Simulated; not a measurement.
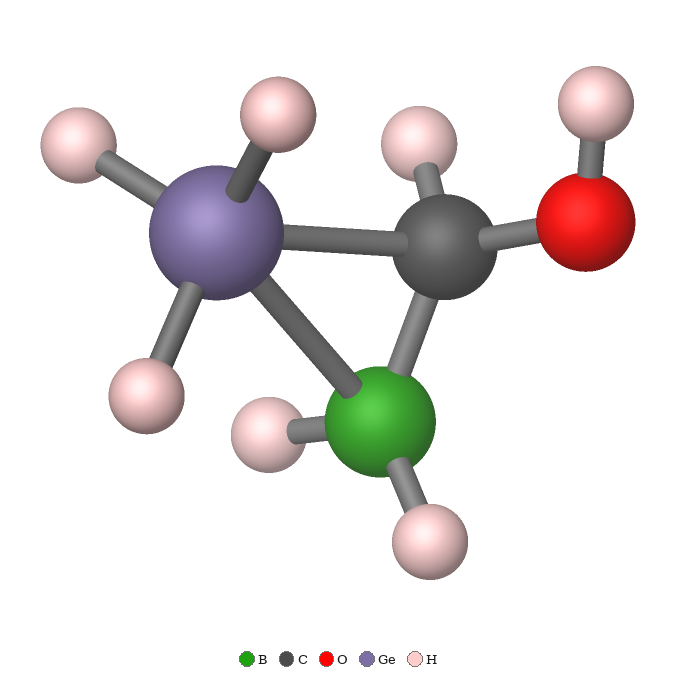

Starting geometry of the run.

The calculation was set up as follows.

```yaml
crystal:
  periodic: [false, false, false]
  atoms:
    - {symbol: B, position_ang: [-0.363209, 1.339423, 0.337541]}
    - {symbol: C, position_ang: [0.030833, 0.022338, 0.927542]}
    - {symbol: O, position_ang: [1.307939, -0.187244, 1.412431]}
    - {symbol: Ge, position_ang: [-0.141777, -0.610299, -1.102157]}
    - {symbol: H, position_ang: [0.454050, 2.167181, 0.065524]}
    - {symbol: H, position_ang: [-1.522398, 1.495144, 0.070393]}
    - {symbol: H, position_ang: [-0.730271, -0.629591, 1.366959]}
    - {symbol: H, position_ang: [1.442820, -1.122673, 1.585654]}
    - {symbol: H, position_ang: [0.950639, -1.692525, -1.108626]}
    - {symbol: H, position_ang: [-1.523441, -1.242227, -1.319895]}
    - {symbol: H, position_ang: [0.160115, 0.403573, -2.214765]}
basis:
  gaussian: {orbitals: "6-31G*"}
hamiltonian: {xc: {name: r2SCAN}}
correlation: {method: rpa}
md: {timestep: 1 fs, n_steps: 50, ensemble: nvt_langevin, temperature: 1500, initial_velocities: maxwell_boltzmann, friction: 0.01, seed: 515}
```

Command:

```sh
dft run in.yaml --threads 4 --pin off --events-out ev --progress --plain --max-ram 10444MiB
```

Output:

```
Error: forces are implemented only for Hartree–Fock and Kohn–Sham states of molecules, for MP2, coupled cluster and FCI on these and for active spaces without a correction or with SC-NEVPT2: ask for no forces
```

The input was rejected before any iteration.

Run time: the calculation behind this (11 atoms in its input) lasted 0.05 s of wall time on 4 threads (processor not recorded). The program was a development build.
